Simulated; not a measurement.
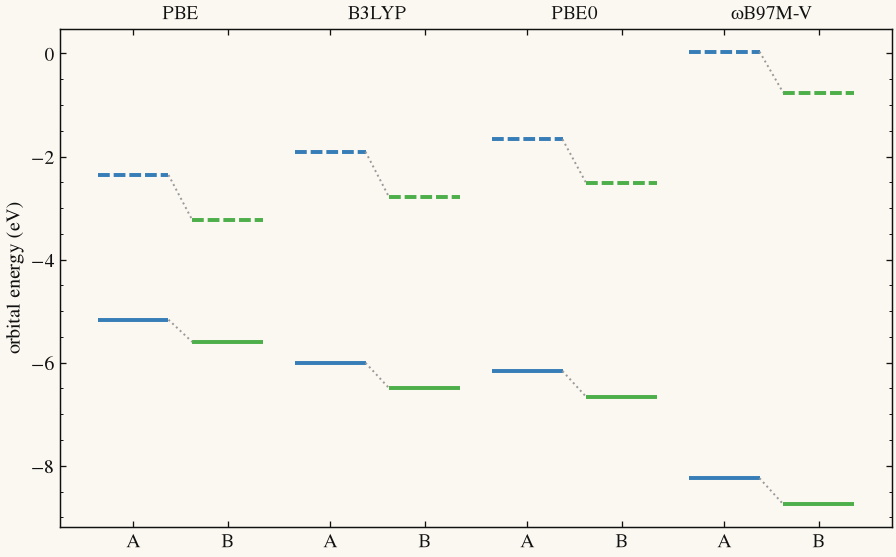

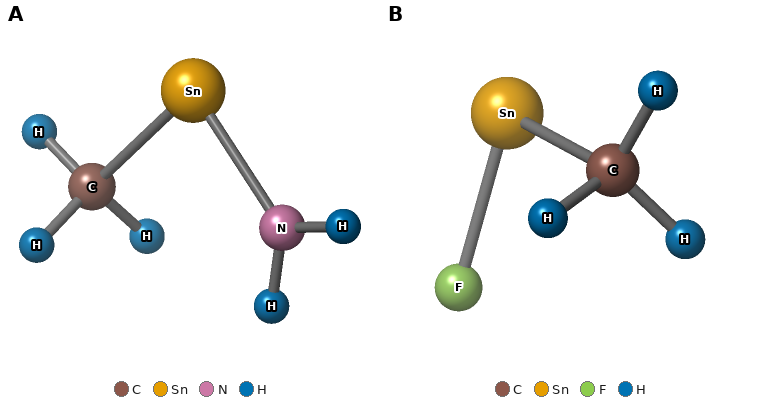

One change: A, CH₅NSn (SMILES [CH3][Sn][NH2]), becomes B, CH₃FSn (SMILES [CH3][Sn][F]). NH₂ on Sn is replaced by F. HOMO (solid) and LUMO (dashed) computed in def2-TZVPP at PBE0-D4/def2-TZVP geometries, both minima by their frequencies, gas phase. Empty levels above zero depend strongly on the basis.

What does the change do to HOMO and LUMO?

PBE: the HOMO falls by 0.43 eV, the LUMO falls by 0.87 eV, and the separation goes from 2.81 to 2.37 eV. B3LYP: the HOMO falls by 0.49 eV, the LUMO falls by 0.88 eV, and the separation goes from 4.10 to 3.71 eV. PBE0: the HOMO falls by 0.50 eV, the LUMO falls by 0.85 eV, and the separation goes from 4.50 to 4.15 eV. ωB97M-V: the HOMO falls by 0.50 eV, the LUMO falls by 0.79 eV, and the separation goes from 8.28 to 7.99 eV.

Do the functionals agree on the effect?

They agree on the direction for both levels; the HOMO shift lies between −0.50 and −0.43 eV and the LUMO shift between −0.88 and −0.79 eV, while the separations themselves differ by up to 5.6 eV between functionals.

Caveats: core potentials past krypton; spin-orbit coupling is left out, and with Sn it can shift these values.
